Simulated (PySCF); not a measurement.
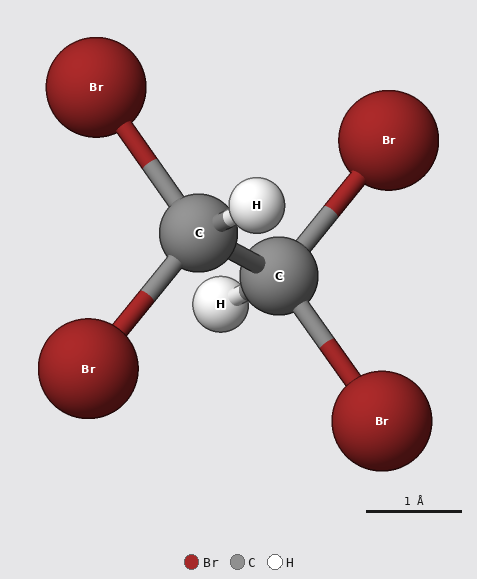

*The structure as given in the input (ball-and-stick view, seen at a tilt).*

Excited-state calculation, with input and output: C2H2Br4

System: C2H2Br4 (1,1,2,2-tetrabromoethane).
Method: TDDFT PBE0/aug-cc-pVTZ, vertical, gas phase, core orbitals frozen in the response (PySCF 2.14.0).

The geometry comes from this level: PBE0-D3(BJ)/def2-TZVP.

**Input**
```
{"job": {"kind": "uv", "xc": "PBE0", "basis": "aug-cc-pVTZ", "ip": false, "dynamic": true}, "charge": 0, "multiplicity": 1}
Br     2.013965     0.692630    -0.932614
C      0.680378    -0.353209     0.001133
Br     1.275732    -0.663894     1.815492
C     -0.663233     0.347394    -0.011851
Br    -1.995913    -0.706431     0.914216
Br    -1.258234     0.669422    -1.823824
H      0.631368    -1.320572    -0.490139
H     -0.615990     1.311511     0.485917
```

The first line tells a small driver script what to run in PySCF; the rest is the geometry in Å.

Run on 1 CPU thread, shared host.

Command:
```bash
OMP_NUM_THREADS=1 python <driver script> task.json out
```

**Output**
```
coarse grid: 44632 points
cycle   1  E = -10372.9068906752  dE = -3.472e+00  |g| = 5.415e-01  |ddm| = 7.269e+00
cycle   2  E = -10372.7875617601  dE =  1.193e-01  |g| = 8.399e-01  |ddm| = 1.798e+00
cycle   3  E = -10372.9532181988  dE = -1.657e-01  |g| = 1.897e-01  |ddm| = 1.159e+00
cycle   4  E = -10372.9599485372  dE = -6.730e-03  |g| = 2.023e-02  |ddm| = 2.507e-01
cycle   5  E = -10372.9600255565  dE = -7.702e-05  |g| = 4.537e-03  |ddm| = 3.034e-02
cycle   6  E = -10372.9600301789  dE = -4.622e-06  |g| = 8.169e-04  |ddm| = 7.404e-03
final grid: 85456 points
cycle   7  E = -10372.9599262484  dE = -1.138e-07  |g| = 6.803e-04  |ddm| = 1.061e-02
cycle   8  E = -10372.9599262677  dE = -1.931e-08  |g| = 6.257e-04  |ddm| = 1.612e-03
cycle   9  E = -10372.9599263680  dE = -1.003e-07  |g| = 4.875e-05  |ddm| = 6.931e-04
cycle  10  E = -10372.9599263684  dE = -4.220e-10  |g| = 2.325e-05  |ddm| = 9.335e-05
```

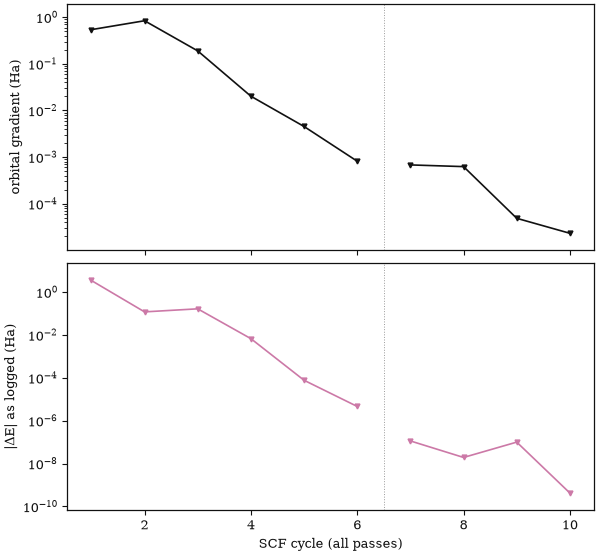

*Convergence of the self-consistent field: orbital gradient and size of the energy change against the SCF cycle. The dotted line marks the change from a coarse to the final integration grid.*

The first 6 cycles use a coarse grid, the final grid takes over at cycle 7, and the field converges after 10 cycles in all.

```
converged SCF energy = -10372.9599263684

Static polarisability (au): isotropic 112.163, principal 81.245 121.936 133.307

Singlet excitations
state   eV       nm        f      main configurations
  1   5.0397    246.0   0.01459   H->L 0.95
  2   5.2449    236.4   0.00318   H->L+1 0.97
  3   5.3068    233.6   0.00000   H->L+2 0.85
  4   5.7148    217.0   0.00597   H-2->L 0.80, H-3->L+2 0.10
  5   5.7864    214.3   0.00001   H-1->L 0.66, H-4->L+2 0.09
  6   5.7933    214.0   0.00000   H-3->L 0.34, H-2->L+2 0.31, H-1->L+1 0.20
  7   5.8355    212.5   0.00744   H-2->L+1 0.44, H-1->L+2 0.23, H-4->L 0.23
  8   6.0081    206.4   0.00000   H-1->L+1 0.42, H-6->L 0.28, H-2->L+2 0.14
  9   6.1085    203.0   0.00152   H-2->L+1 0.49, H-1->L+2 0.37, H-4->L 0.10
 10   6.1596    201.3   0.00000   H-5->L 0.57, H-1->L 0.12, H-6->L+1 0.11

Triplet excitations (Tamm-Dancoff, eV): 4.5440 4.7077 4.8276 5.1230
```

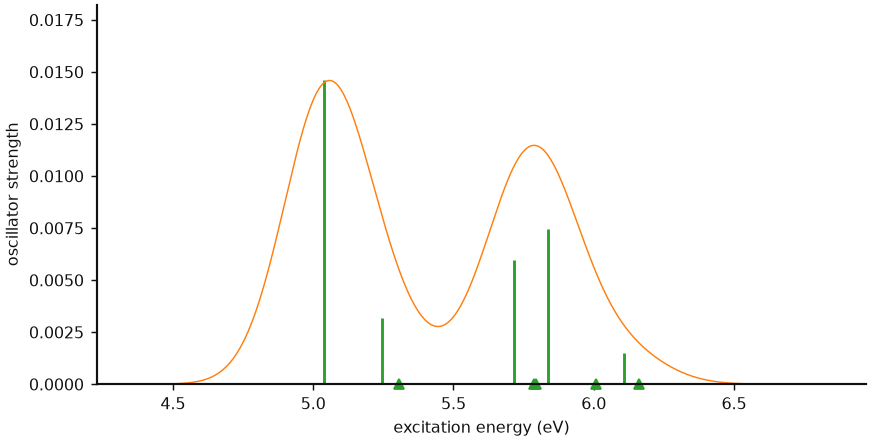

*Computed excitations as sticks (degenerate states added up, dark ones marked on the axis), with a Gaussian envelope of 0.35 eV full width at half maximum, scaled to the tallest.*

Of the 10 states the lowest lies at 5.04 eV (f = 0.015); the strongest line is at 5.04 eV, or 246 nm (f = 0.015).

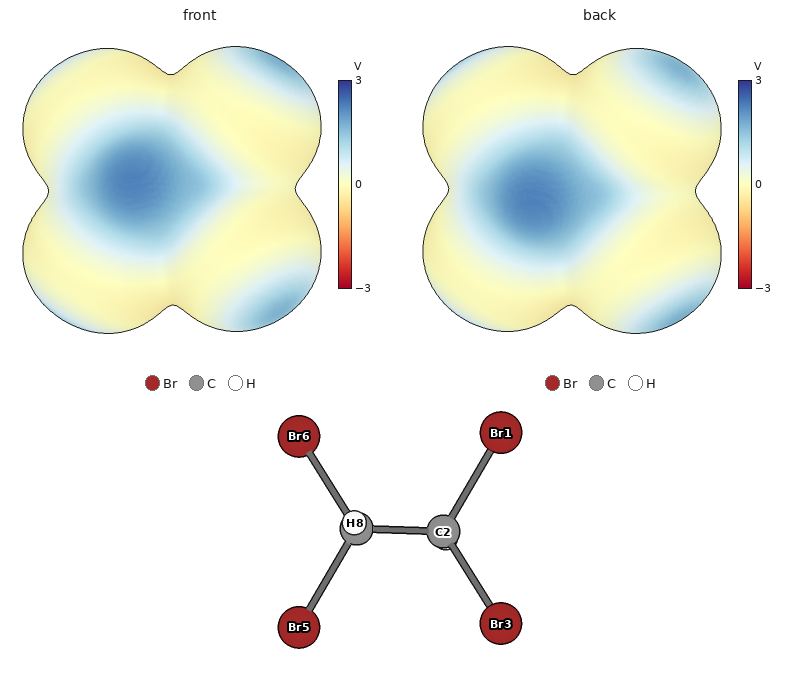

*The electrostatic potential painted on the density surface at 0.004 e/bohr³, seen face on and from behind; the colour scale runs from red (negative) to blue (positive). The bare structure is drawn below in the same view.*

Its dipole moment is zero.

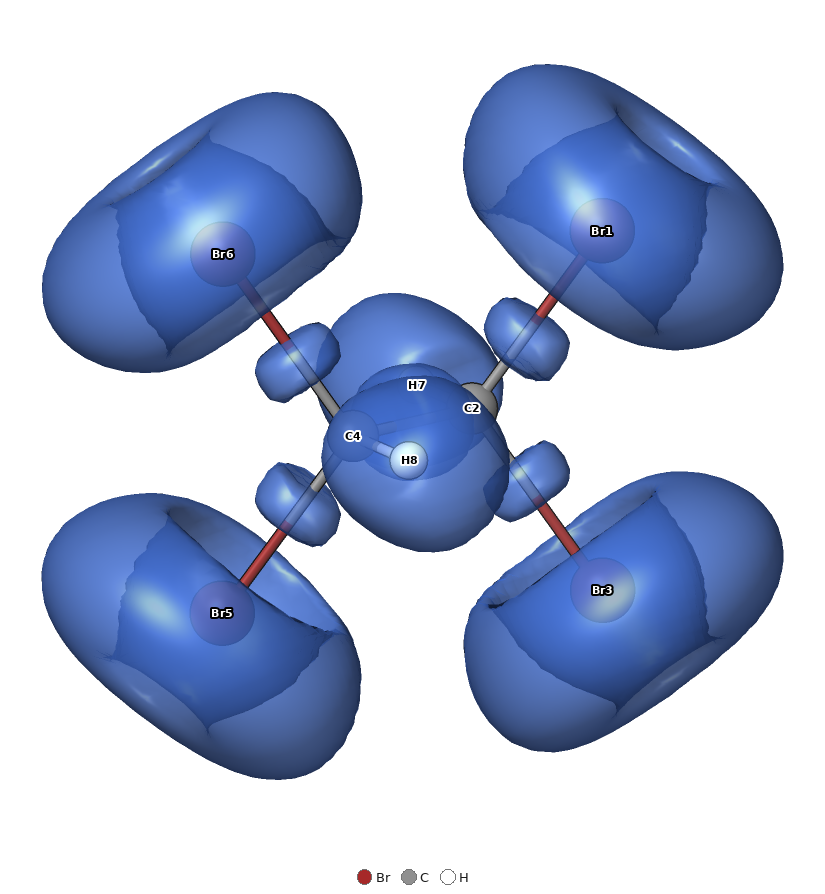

*Isosurface of the ELF at 0.75 (blue), seen at a tilt. Only the valence region is drawn (cores and ρ < 0.01 e/Å³ removed).*

**Summary**

| quantity | value |
| --- | --- |
| outcome | converged |
| total energy | −10372.959926 hartree |
| HOMO | −7.78 eV |
| LUMO | −1.47 eV |
| dipole moment | 0.00 D |
| mean polarisability | 112.16 a.u. |
| lowest singlet excitation | 5.04 eV |
| wall time | 3.3 min |
| peak memory | 2 GiB |

**Remarks**

Spin–orbit coupling is left out, which matters for the heavy atoms.

Hardware used: one thread of Arm Neoverse V1. The machine was shared with other jobs.
